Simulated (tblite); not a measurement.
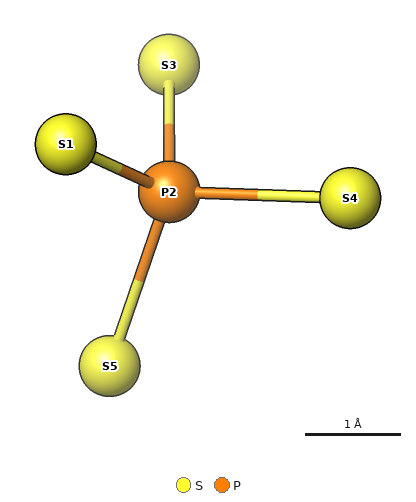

**Figure 1.** The input geometry (ball-and-stick view, seen at a tilt; atoms are numbered from 1 in the order of the input).

## Run report: PS4 (charge −3), geometry relaxation

System: PS4, charge −3, SMILES S=P([S-])([S-])[S-].
Method: GFN2-xTB geometry optimisation, gas phase (tblite 0.8.0).

Input
```
{"job": {"kind": "relax", "xc": "GFN2-xTB", "basis": "xTB"}, "charge": -3, "multiplicity": 1}
S      0.058300    -0.306400     1.747800
P      0.000900    -0.012400     0.051800
S     -0.205400     2.004700    -0.342600
S      1.796000    -0.687800    -0.758700
S     -1.641200    -0.995200    -0.715400
```

The first line tells a small driver script what to run in tblite; the rest is the geometry in Å.

Launch command:
```bash
OMP_NUM_THREADS=1 python <driver script> task.json out
```

Output
```
step      E/eV     max force
  0    -433.20191   16.180
  1    -434.82136    2.573
  2    -434.91288    1.840
  3    -435.01145    0.712
  4    -435.02248    0.543
  5    -435.05816    0.184
  6    -435.05982    0.140
  7    -435.06090    0.109
  8    -435.06144    0.056
  9    -435.06169    0.051
 10    -435.06192    0.050
 11    -435.06220    0.059
 12    -435.06241    0.039
 13    -435.06248    0.022
 14    -435.06249    0.009
```

Trajectory as extended XYZ (Å, eV, eV/Å), 15 frames, from step=0 to step=14
```
5
Properties=species:S:1:pos:R:3:forces:R:3 step=0 energy=-433.20191
S     0.0583   -0.3064    1.7478    0.5010  -2.5770  15.9660
P     0.0009   -0.0124    0.0518   -0.3270   2.5750 -14.8580
S    -0.2054    2.0047   -0.3426    0.0020   0.3490  -0.1660
S     1.7960   -0.6878   -0.7587    0.0460  -0.0890  -0.4410
S    -1.6412   -0.9952   -0.7154   -0.2220  -0.2580  -0.5010
5
Properties=species:S:1:pos:R:3:forces:R:3 step=1 energy=-434.82136
S     0.0645   -0.3383    1.9451   -0.0340   0.1700  -0.2290
P    -0.0031    0.0194   -0.1319    0.2720  -0.5600   2.4970
S    -0.2054    2.0090   -0.3447   -0.0340   0.6490  -0.5890
S     1.7966   -0.6889   -0.7641    0.0870  -0.0370  -0.8150
S    -1.6439   -0.9984   -0.7216   -0.2910  -0.2220  -0.8640
5
Properties=species:S:1:pos:R:3:forces:R:3 step=2 energy=-434.91288
S     0.0642   -0.3368    1.9467   -0.0210   0.1260  -0.0400
P     0.0004    0.0128   -0.1033    0.1120  -0.3200   1.8080
S    -0.2059    2.0177   -0.3525    0.0060   0.3030  -0.4480
S     1.7977   -0.6894   -0.7750   -0.0330  -0.0050  -0.6520
S    -1.6478   -1.0014   -0.7332   -0.0640  -0.1040  -0.6680
5
Properties=species:S:1:pos:R:3:forces:R:3 step=3 energy=-435.01145
S     0.0636   -0.3326    1.9566    0.0110  -0.0260   0.7110
P     0.0055   -0.0007   -0.0269   -0.0950   0.1270  -0.2830
S    -0.2055    2.0324   -0.3742    0.0690  -0.2870  -0.0750
S     1.7961   -0.6897   -0.8068   -0.3330   0.0770  -0.1860
S    -1.6510   -1.0066   -0.7658    0.3480   0.1090  -0.1670
5
Properties=species:S:1:pos:R:3:forces:R:3 step=4 energy=-435.02248
S     0.0637   -0.3327    1.9655    0.0040  -0.0020   0.5430
P     0.0046    0.0002   -0.0272   -0.0690   0.0820  -0.1350
S    -0.2047    2.0295   -0.3760    0.0610  -0.2450  -0.0720
S     1.7917   -0.6887   -0.8104   -0.3110   0.0700  -0.1760
S    -1.6467   -1.0054   -0.7691    0.3140   0.0950  -0.1610
5
Properties=species:S:1:pos:R:3:forces:R:3 step=5 energy=-435.05816
S     0.0638   -0.3310    2.0223   -0.0210   0.0710  -0.0860
P     0.0007    0.0018   -0.0086    0.0420  -0.0560   0.0640
S    -0.1987    2.0124   -0.3920    0.0180  -0.0700   0.0410
S     1.7604   -0.6819   -0.8406   -0.1820   0.0270  -0.0090
S    -1.6176   -0.9985   -0.7983    0.1440   0.0270  -0.0110
5
Properties=species:S:1:pos:R:3:forces:R:3 step=6 energy=-435.05982
S     0.0635   -0.3297    2.0291   -0.0200   0.0680  -0.1210
P     0.0009    0.0010   -0.0047    0.0330  -0.0410   0.0520
S    -0.1976    2.0091   -0.3937    0.0110  -0.0350   0.0580
S     1.7533   -0.6805   -0.8451   -0.1200   0.0050   0.0050
S    -1.6114   -0.9971   -0.8028    0.0960   0.0030   0.0070
5
Properties=species:S:1:pos:R:3:forces:R:3 step=7 energy=-435.06090
S     0.0629   -0.3276    2.0306   -0.0150   0.0540  -0.0930
P     0.0015    0.0000   -0.0022    0.0070  -0.0060   0.0310
S    -0.1967    2.0065   -0.3933    0.0070  -0.0010   0.0600
S     1.7469   -0.6797   -0.8474   -0.0430  -0.0220  -0.0040
S    -1.6060   -0.9964   -0.8049    0.0440  -0.0250   0.0060
5
Properties=species:S:1:pos:R:3:forces:R:3 step=8 energy=-435.06144
S     0.0623   -0.3254    2.0279   -0.0100   0.0370  -0.0310
P     0.0021   -0.0006   -0.0014   -0.0140   0.0210   0.0030
S    -0.1963    2.0055   -0.3912    0.0050   0.0200   0.0520
S     1.7436   -0.6799   -0.8475    0.0070  -0.0380  -0.0190
S    -1.6031   -0.9966   -0.8049    0.0110  -0.0410  -0.0050
5
Properties=species:S:1:pos:R:3:forces:R:3 step=9 energy=-435.06169
S     0.0619   -0.3239    2.0250   -0.0070   0.0260   0.0160
P     0.0022   -0.0006   -0.0016   -0.0170   0.0250  -0.0170
S    -0.1961    2.0058   -0.3890    0.0040   0.0290   0.0410
S     1.7429   -0.6808   -0.8473    0.0200  -0.0380  -0.0270
S    -1.6022   -0.9976   -0.8043    0.0000  -0.0420  -0.0130
5
Properties=species:S:1:pos:R:3:forces:R:3 step=10 energy=-435.06192
S     0.0613   -0.3220    2.0227   -0.0050   0.0180   0.0460
P     0.0020   -0.0001   -0.0021   -0.0090   0.0150  -0.0300
S    -0.1959    2.0065   -0.3862    0.0020   0.0320   0.0280
S     1.7426   -0.6824   -0.8475    0.0170  -0.0290  -0.0270
S    -1.6014   -0.9993   -0.8040   -0.0060  -0.0360  -0.0170
5
Properties=species:S:1:pos:R:3:forces:R:3 step=11 energy=-435.06220
S     0.0605   -0.3191    2.0214   -0.0030   0.0090   0.0580
P     0.0016    0.0008   -0.0028    0.0060  -0.0050  -0.0330
S    -0.1955    2.0080   -0.3824    0.0000   0.0310   0.0110
S     1.7420   -0.6848   -0.8489    0.0060  -0.0130  -0.0190
S    -1.6000   -1.0021   -0.8045   -0.0090  -0.0210  -0.0170
5
Properties=species:S:1:pos:R:3:forces:R:3 step=12 energy=-435.06241
S     0.0597   -0.3164    2.0224   -0.0020   0.0030   0.0390
P     0.0013    0.0014   -0.0033    0.0160  -0.0190  -0.0220
S    -0.1950    2.0096   -0.3792   -0.0020   0.0200   0.0000
S     1.7411   -0.6870   -0.8511   -0.0040   0.0010  -0.0070
S    -1.5984   -1.0047   -0.8059   -0.0080  -0.0050  -0.0100
5
Properties=species:S:1:pos:R:3:forces:R:3 step=13 energy=-435.06248
S     0.0594   -0.3153    2.0241   -0.0010   0.0020   0.0120
P     0.0014    0.0013   -0.0034    0.0120  -0.0160  -0.0080
S    -0.1948    2.0103   -0.3783   -0.0020   0.0070  -0.0010
S     1.7403   -0.6877   -0.8526   -0.0050   0.0050   0.0000
S    -1.5976   -1.0058   -0.8070   -0.0050   0.0020  -0.0030
5
Properties=species:S:1:pos:R:3:forces:R:3 step=14 energy=-435.06249
S     0.0594   -0.3152    2.0249    0.0000   0.0030   0.0000
P     0.0016    0.0010   -0.0034    0.0050  -0.0070  -0.0010
S    -0.1948    2.0104   -0.3785   -0.0010   0.0000   0.0010
S     1.7401   -0.6876   -0.8529   -0.0010   0.0030   0.0010
S    -1.5976   -1.0057   -0.8074   -0.0020   0.0020  -0.0010
```

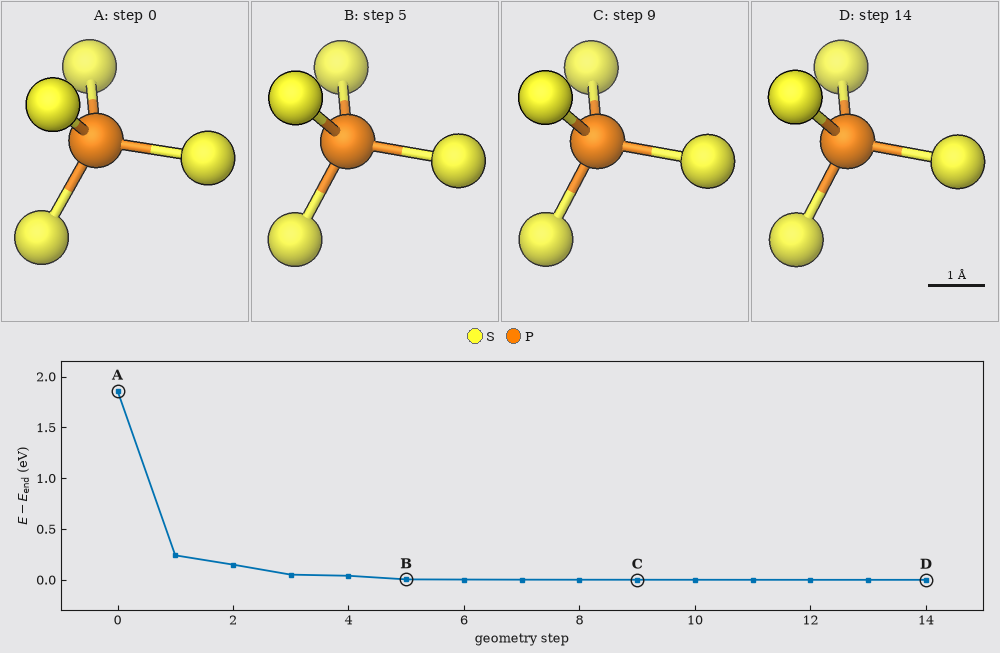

**Figure 2.** Frames of the relaxation (ball-and-stick view, seen at a tilt) above the curves, on which the letters mark them (steps are counted from 0).

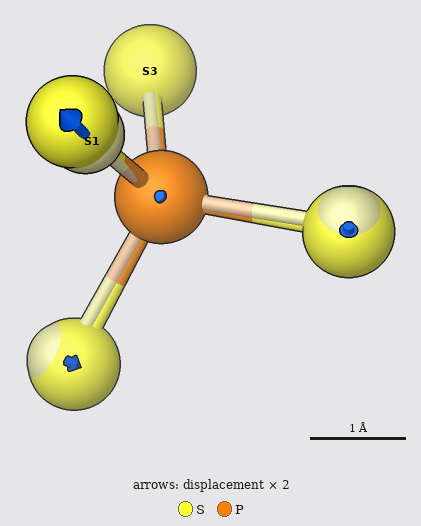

**Figure 3.** Start (faint) and end (solid) with the displacements as blue arrows, magnified 2 times (ball-and-stick view, seen at a tilt). The two geometries are laid on each other by the best rigid fit. The energy falls by 1.861 eV in 14 geometry steps. Largest force component: 16 eV/Å at the start, 0.007 eV/Å at the end. S1 moves most after the best rigid fit: 0.28 Å. By element the largest moves are S 0.28 Å, P 0.06 Å. Distances before and after: S1–P2 1.722 → 2.054 Å, P2–S4 2.082 → 2.054 Å, P2–S3 2.066 → 2.054 Å, P2–S5 2.062 → 2.054 Å. Among the angles that change: S4–P2–S5 112.8° → 109.4°, S1–P2–S4 107.4° → 109.5°. (Atoms are counted from 1 in the order of the input.)

Key numbers

| quantity | value |
| --- | --- |
| outcome | converged |
| total energy | −435.0625 eV |
| hardware | 1 CPU thread, shared host |
| peak memory | 0.18 GiB |
